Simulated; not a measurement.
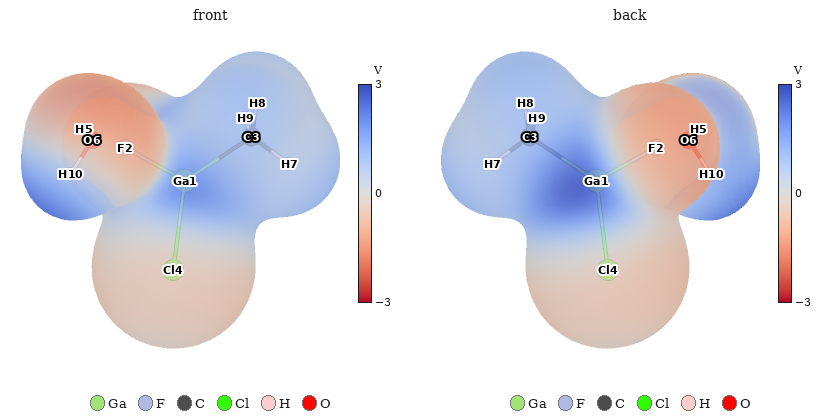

Figure 1: CH$_{3}$ClFGa···H$_{2}$O. The electrostatic potential painted on the density surface at 0.002 e/bohr³, seen from the front and from behind; the colour scale runs from red (negative) to blue (positive).

Not at a stationary point (largest force 0.5 eV/Å).

Computed with RKS B3LYP-D4/def2-SVP.

Input file:

```
crystal:
  periodic: [false, false, false]
  atoms:
    - { symbol: Ga, position_ang: [-0.7299, -0.1186, -0.0854] }
    - { symbol: F, position_ang: [0.4811, -0.9646, -1.6164] }
    - { symbol: C, position_ang: [0.3299, -0.5422, 1.5819] }
    - { symbol: Cl, position_ang: [-2.7099, -0.0727, -0.7552] }
    - { symbol: H, position_ang: [0.6265, 0.2315, -1.6361] }
    - { symbol: O, position_ang: [0.3952, 1.4033, -1.198] }
    - { symbol: H, position_ang: [-0.3132, -0.7039, 2.4462] }
    - { symbol: H, position_ang: [0.91, -1.443, 1.3819] }
    - { symbol: H, position_ang: [1.0131, 0.2833, 1.7747] }
    - { symbol: H, position_ang: [-0.0028, 1.927, -1.8936] }
basis:
  gaussian: { orbitals: def2-SVP }
hamiltonian:
  xc: b3lyp
  dispersion: d4
relax:
  f_tol: 0.15
  max_steps: 25
  restrain:
    - { distance: [0, 5], at: 3.18, k: 30.0 }
    - { distance: [4, 1], at: 2.18, k: 30.0 }
    - { distance: [0, 1], at: 1.79, k: 30.0 }
    - { distance: [4, 5], at: 0.97, k: 30.0 }
output:
  orbitals: {}
```

Run with:

```sh
dft run input.yaml --threads 2 --pin off --max-ram 3072MiB --backend cpu --events-out ev --progress --plain --runs-dir out
```

The fields are those of the run's last geometry, not of the input's.

### Describe the electrostatic potential map.

The most negative region (about −1.5 V) lies over O6, the most positive (about +2.7 V) over Ga1. O6 is a likely acceptor of a hydrogen bond.

The B3LYP-D4/def2-SVP relaxation behind this (10 atoms in its input) needed 15 s (wall time) on 2 threads of AMD EPYC 9R45 (Zen 5), with a peak memory of 0.32 GiB. The host was shared with other jobs. The program was a development build.
